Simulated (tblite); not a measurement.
**Geometry relaxation, with input and output: C₅H₆F₂**

System: C₅H₆F₂, SMILES CC1=CC(F)(F)C1.
Method: GFN2-xTB geometry optimisation, gas phase (tblite 0.8.0).

It belongs to a series of runs on one base structure; here: H on C replaced by CH3.

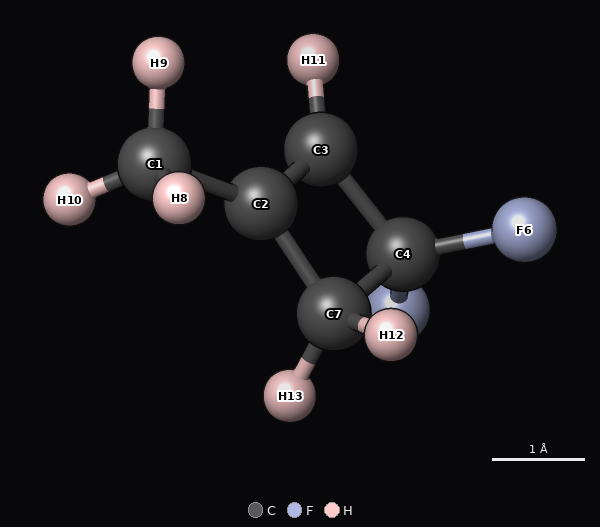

*The structure as given in the input (ball-and-stick view, seen at a tilt; atoms are numbered from 1 in the order of the input).*

Bond lengths as drawn: C–C 1.29 to 1.52 Å, C–F 1.37 to 1.41 Å and C–H 1.08 to 1.14 Å.

### Summary

```tsv
quantity	value
outcome	converged
total energy	−630.9860 eV
hardware	1 CPU thread, shared host
peak memory	0.18 GiB
```

### The input
```
{"job": {"kind": "relax", "xc": "GFN2-xTB", "basis": "xTB"}, "charge": 0, "multiplicity": 1}
C      1.889500    -0.188700    -0.376400
C      0.390800    -0.119300    -0.110900
C     -0.516000    -1.023600     0.031300
C     -1.592900    -0.046600     0.256800
F     -2.604000    -0.007700    -0.670600
F     -2.087800    -0.071500     1.578300
C     -0.520300     0.980000     0.110900
H      2.339400     0.595500     0.310100
H      2.249300    -1.161200     0.029200
H      2.108000    -0.027800    -1.417800
H     -0.516900    -2.123900    -0.024000
H     -0.361400     1.592800     1.032600
H     -0.782100     1.602500    -0.767300
```

The first line tells a small driver script what to run in tblite; the rest is the geometry in Å.

Run as:
```bash
OMP_NUM_THREADS=1 python <driver script> task.json out
```

### Log
```
step      E/eV     max force
  0    -630.41135    4.689
  1    -630.63745    4.206
  2    -630.83420    0.764
  3    -630.88165    0.597
  4    -630.93230    0.576
  5    -630.94714    0.279
  6    -630.95508    0.243
  7    -630.96138    0.227
  8    -630.96493    0.176
  9    -630.96649    0.099
 10    -630.96755    0.085
 11    -630.96863    0.102
 12    -630.96954    0.086
 13    -630.97019    0.069
 14    -630.97078    0.065
 15    -630.97150    0.101
 16    -630.97232    0.118
 17    -630.97307    0.085
 18    -630.97366    0.051
 19    -630.97417    0.068
 20    -630.97462    0.066
 21    -630.97497    0.049
 22    -630.97523    0.046
 23    -630.97550    0.047
 24    -630.97580    0.061
 25    -630.97611    0.058
 26    -630.97639    0.061
 27    -630.97666    0.052
 28    -630.97693    0.061
 29    -630.97720    0.051
 30    -630.97745    0.044
 31    -630.97773    0.050
 32    -630.97812    0.077
 33    -630.97858    0.084
 34    -630.97898    0.054
 35    -630.97926    0.045
 36    -630.97949    0.050
 37    -630.97974    0.065
 38    -630.97999    0.060
 39    -630.98022    0.041
 40    -630.98043    0.044
 41    -630.98067    0.055
 42    -630.98095    0.061
 43    -630.98116    0.040
 44    -630.98128    0.022
 45    -630.98135    0.026
 46    -630.98144    0.032
 47    -630.98156    0.036
 48    -630.98169    0.030
 49    -630.98185    0.031
 50    -630.98206    0.042
 51    -630.98231    0.047
 52    -630.98253    0.041
 53    -630.98266    0.028
 54    -630.98275    0.024
 55    -630.98284    0.033
 56    -630.98295    0.031
 57    -630.98315    0.026
 58    -630.98332    0.035
 59    -630.98366    0.059
 60    -630.98401    0.064
 61    -630.98443    0.051
 62    -630.98473    0.041
 63    -630.98495    0.044
 64    -630.98515    0.047
 65    -630.98532    0.063
 66    -630.98548    0.031
 67    -630.98560    0.025
 68    -630.98573    0.029
 69    -630.98582    0.034
 70    -630.98590    0.020
 71    -630.98593    0.013
 72    -630.98595    0.011
 73    -630.98596    0.010
```

### Trajectory as extended XYZ (Å, eV, eV/Å), 8 of the 74 frames kept, from step=0 to step=73
```
13
Properties=species:S:1:pos:R:3:forces:R:3 step=0 energy=-630.41135
C     1.8895   -0.1887   -0.3764   -0.7390   0.3650   2.3710
C     0.3908   -0.1193   -0.1109    4.3560   0.2570  -0.9680
C    -0.5160   -1.0236    0.0313   -1.5220  -4.4340  -0.1180
C    -1.5929   -0.0466    0.2568   -1.2610  -0.6510   1.3040
F    -2.6040   -0.0077   -0.6706    0.1740   0.0040   1.0230
F    -2.0878   -0.0715    1.5783   -0.4170  -0.0610  -1.3620
C    -0.5203    0.9800    0.1109   -0.7800   3.8410  -0.0210
H     2.3394    0.5955    0.3101   -0.2250  -0.6580  -1.1720
H     2.2493   -1.1612    0.0292   -0.1680   0.5810  -0.7670
H     2.1080   -0.0278   -1.4178    0.2060   0.0150  -0.0130
H    -0.5169   -2.1239   -0.0240   -0.1080   0.7720   0.0810
H    -0.3614    1.5928    1.0326   -0.0800  -0.2220  -0.8000
H    -0.7821    1.6025   -0.7673    0.5660   0.1920   0.4420
13
Properties=species:S:1:pos:R:3:forces:R:3 step=10 energy=-630.96755
C     1.8844   -0.1784   -0.3224   -0.0830   0.0040   0.0100
C     0.4207   -0.1450   -0.1074    0.0350   0.0340   0.0200
C    -0.5225   -1.0814    0.0282   -0.0290  -0.0490  -0.0110
C    -1.6047   -0.0711    0.2853    0.0170   0.0010  -0.0260
F    -2.6462   -0.0247   -0.5879    0.0460  -0.0160   0.0200
F    -2.1765   -0.1044    1.5190   -0.0060  -0.0070  -0.0260
C    -0.5264    1.0216    0.0996    0.0090   0.0550   0.0100
H     2.3685    0.6068    0.2567   -0.0110  -0.0500  -0.0140
H     2.2698   -1.1521   -0.0263    0.0500   0.0580  -0.0290
H     2.1238   -0.0173   -1.3738   -0.0400   0.0260   0.0130
H    -0.5390   -2.1529   -0.0151   -0.0450   0.0200   0.0350
H    -0.3499    1.6309    0.9842   -0.0020  -0.0240   0.0310
H    -0.7063    1.6684   -0.7577    0.0580  -0.0520  -0.0340
13
Properties=species:S:1:pos:R:3:forces:R:3 step=21 energy=-630.97497
C     1.8802   -0.1724   -0.3222   -0.0180  -0.0060   0.0020
C     0.4241   -0.1632   -0.0778    0.0100   0.0110  -0.0220
C    -0.5289   -1.0916    0.0447   -0.0210  -0.0310   0.0030
C    -1.6032   -0.0707    0.2795   -0.0170   0.0200   0.0000
F    -2.6315   -0.0214   -0.6070    0.0110  -0.0140  -0.0060
F    -2.1900   -0.0956    1.5058   -0.0460   0.0140   0.0100
C    -0.5144    1.0115    0.1055    0.0070   0.0470   0.0040
H     2.3642    0.6095    0.2596    0.0060  -0.0180   0.0070
H     2.3036   -1.1395   -0.0651    0.0170  -0.0030  -0.0130
H     2.0761    0.0239   -1.3762    0.0130   0.0170  -0.0090
H    -0.5736   -2.1610    0.0130    0.0300  -0.0330   0.0110
H    -0.3558    1.6251    0.9898    0.0210   0.0020   0.0210
H    -0.6551    1.6460   -0.7673   -0.0160  -0.0060  -0.0080
13
Properties=species:S:1:pos:R:3:forces:R:3 step=31 energy=-630.97773
C     1.8773   -0.1723   -0.3310    0.0140   0.0010  -0.0090
C     0.4243   -0.1706   -0.0733   -0.0360  -0.0190   0.0080
C    -0.5289   -1.0962    0.0712   -0.0030   0.0030   0.0080
C    -1.6052   -0.0696    0.2843    0.0020   0.0080  -0.0010
F    -2.6093   -0.0285   -0.6305    0.0010  -0.0130  -0.0340
F    -2.2319   -0.0719    1.4908    0.0380  -0.0140   0.0050
C    -0.5098    1.0070    0.1100   -0.0040   0.0050  -0.0010
H     2.3602    0.5924    0.2741    0.0250  -0.0040   0.0000
H     2.3148   -1.1422   -0.1108   -0.0260  -0.0150  -0.0080
H     2.0629    0.0627   -1.3794    0.0110   0.0190   0.0040
H    -0.5675   -2.1658    0.0462   -0.0030  -0.0420   0.0230
H    -0.3391    1.6167    0.9937   -0.0110   0.0290   0.0310
H    -0.6524    1.6386   -0.7631   -0.0080   0.0420  -0.0250
13
Properties=species:S:1:pos:R:3:forces:R:3 step=42 energy=-630.98095
C     1.8748   -0.1740   -0.3446    0.0300   0.0070  -0.0030
C     0.4260   -0.1665   -0.0677   -0.0520  -0.0290   0.0140
C    -0.5200   -1.0955    0.1055    0.0050   0.0410   0.0180
C    -1.6041   -0.0696    0.2785    0.0060  -0.0130   0.0210
F    -2.5810   -0.0558   -0.6664   -0.0120   0.0040  -0.0130
F    -2.2629   -0.0553    1.4675    0.0210   0.0020  -0.0010
C    -0.5117    1.0112    0.1067   -0.0180  -0.0370   0.0030
H     2.3832    0.5384    0.3018    0.0110   0.0110   0.0250
H     2.2930   -1.1650   -0.1919   -0.0060  -0.0140  -0.0220
H     2.0536    0.1315   -1.3759   -0.0010  -0.0070   0.0060
H    -0.5540   -2.1665    0.1267    0.0130   0.0070  -0.0230
H    -0.3499    1.6113    0.9992    0.0050   0.0210   0.0200
H    -0.6515    1.6561   -0.7571   -0.0030   0.0080  -0.0440
13
Properties=species:S:1:pos:R:3:forces:R:3 step=52 energy=-630.98253
C     1.8742   -0.1758   -0.3429    0.0220   0.0070  -0.0120
C     0.4281   -0.1597   -0.0537   -0.0310  -0.0210  -0.0170
C    -0.5135   -1.0910    0.1250    0.0080   0.0160   0.0050
C    -1.6038   -0.0696    0.2824    0.0090  -0.0160   0.0050
F    -2.5732   -0.0763   -0.6708   -0.0200   0.0180   0.0050
F    -2.2699   -0.0437    1.4668    0.0180   0.0030  -0.0130
C    -0.5162    1.0155    0.1015   -0.0110  -0.0280   0.0010
H     2.4055    0.4867    0.3376    0.0040  -0.0010   0.0230
H     2.2702   -1.1837   -0.2572    0.0120  -0.0080   0.0110
H     2.0471    0.1846   -1.3568    0.0070   0.0180  -0.0070
H    -0.5364   -2.1621    0.1423   -0.0140  -0.0020   0.0070
H    -0.3647    1.6325    0.9847    0.0100   0.0120   0.0060
H    -0.6519    1.6431   -0.7766   -0.0140   0.0040  -0.0140
13
Properties=species:S:1:pos:R:3:forces:R:3 step=63 energy=-630.98495
C     1.8789   -0.1757   -0.3363   -0.0210  -0.0020   0.0040
C     0.4275   -0.1631   -0.0621    0.0050   0.0210  -0.0380
C    -0.5150   -1.0916    0.1260    0.0140  -0.0190   0.0170
C    -1.6029   -0.0698    0.2889   -0.0020  -0.0050  -0.0170
F    -2.5923   -0.0793   -0.6441   -0.0170  -0.0120   0.0090
F    -2.2441   -0.0368    1.4864    0.0120   0.0180  -0.0020
C    -0.5204    1.0128    0.0757   -0.0030   0.0190   0.0040
H     2.4105    0.4139    0.4096   -0.0240   0.0030   0.0090
H     2.2628   -1.1922   -0.3304   -0.0110  -0.0030   0.0010
H     2.0735    0.2732   -1.3101   -0.0040   0.0050   0.0020
H    -0.5435   -2.1620    0.1594    0.0100  -0.0140  -0.0050
H    -0.3616    1.6573    0.9380    0.0040  -0.0030   0.0030
H    -0.6778    1.6139   -0.8187    0.0360  -0.0090   0.0130
13
Properties=species:S:1:pos:R:3:forces:R:3 step=73 energy=-630.98596
C     1.8768   -0.1745   -0.3344   -0.0030  -0.0030   0.0030
C     0.4246   -0.1652   -0.0720    0.0050   0.0080  -0.0020
C    -0.5152   -1.0937    0.1284    0.0030  -0.0030   0.0000
C    -1.6028   -0.0703    0.2898   -0.0010   0.0030  -0.0050
F    -2.6056   -0.0903   -0.6275   -0.0040  -0.0060   0.0010
F    -2.2264   -0.0224    1.4966    0.0020   0.0040  -0.0010
C    -0.5218    1.0110    0.0596    0.0000   0.0080   0.0010
H     2.3991    0.3736    0.4491   -0.0010   0.0010  -0.0020
H     2.2533   -1.1929   -0.3721    0.0060  -0.0050  -0.0010
H     2.0868    0.3222   -1.2811   -0.0020   0.0010   0.0020
H    -0.5392   -2.1642    0.1696   -0.0040  -0.0030  -0.0020
H    -0.3593    1.6625    0.9162    0.0010  -0.0010  -0.0010
H    -0.6747    1.6046   -0.8399   -0.0020  -0.0030   0.0060
```

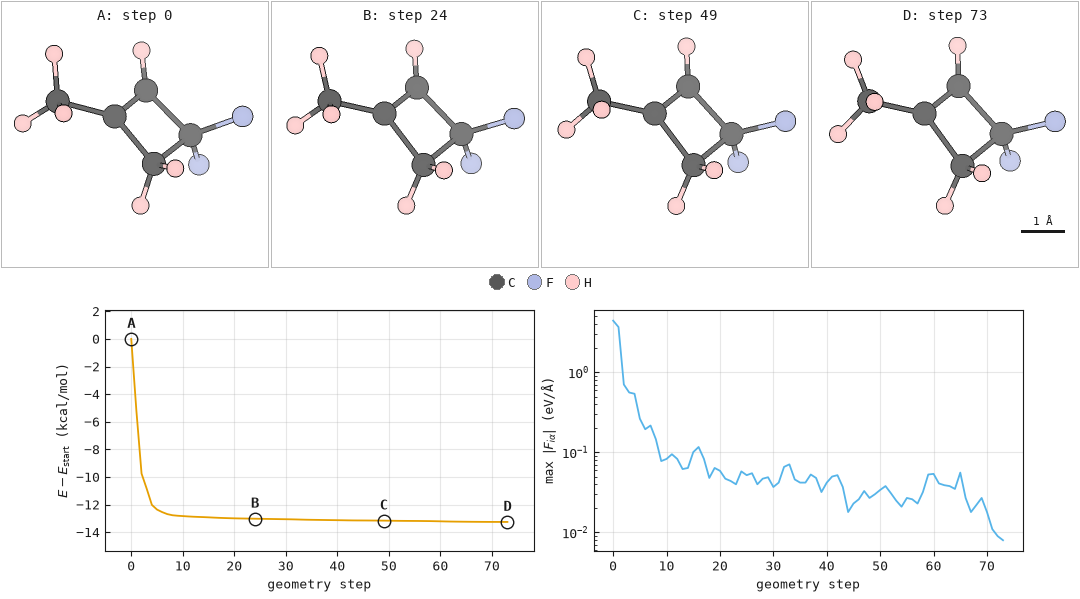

*Frames of the relaxation (ball-and-stick view, seen at a tilt) above the curves, on which the letters mark them (steps are counted from 0).*

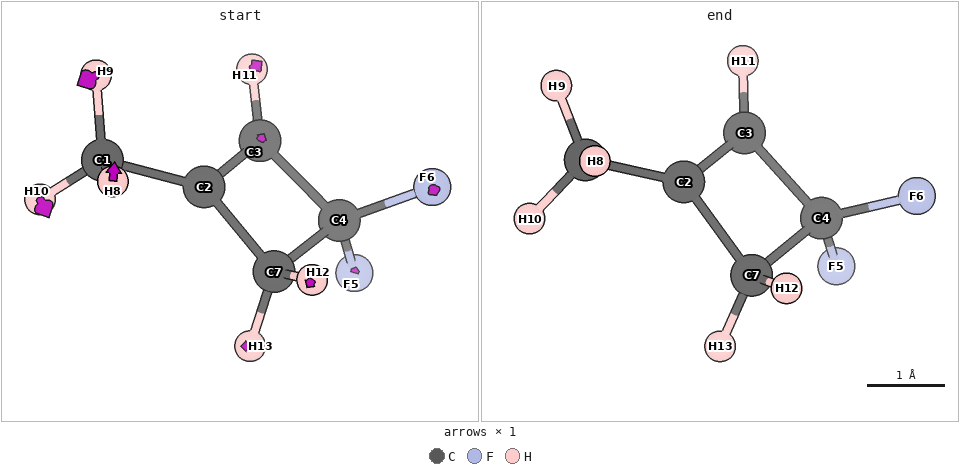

*Before (left) and after (right) the relaxation, at one scale (ball-and-stick view, seen at a tilt). The pink arrows give the displacements, at true length.*

The largest move after the best rigid fit is that of H9, 0.40 Å. By element the largest moves are H 0.40 Å, F 0.17 Å, C 0.12 Å. Among the contacts that change: C2–C7 1.445 → 1.515 Å, C4–C7 1.492 → 1.546 Å, C4–F6 1.411 → 1.359 Å, C1–C2 1.524 → 1.476 Å. Among the angles that change: F5–C4–F6 112.0° → 105.1°, C4–C7–H13 107.1° → 114.0°, H8–C1–H10 113.7° → 107.6°. The energy falls by 13.3 kcal/mol in 73 geometry steps. Largest force component: 4.4 eV/Å at the start, 0.008 eV/Å at the end. (Atoms are counted from 1 in the order of the input.)

Run time: the GFN2-xTB geometry optimisation behind this (13 atoms in its input) took 0.33 s (wall time) on one thread of Arm Neoverse V1. The machine was shared with other jobs.
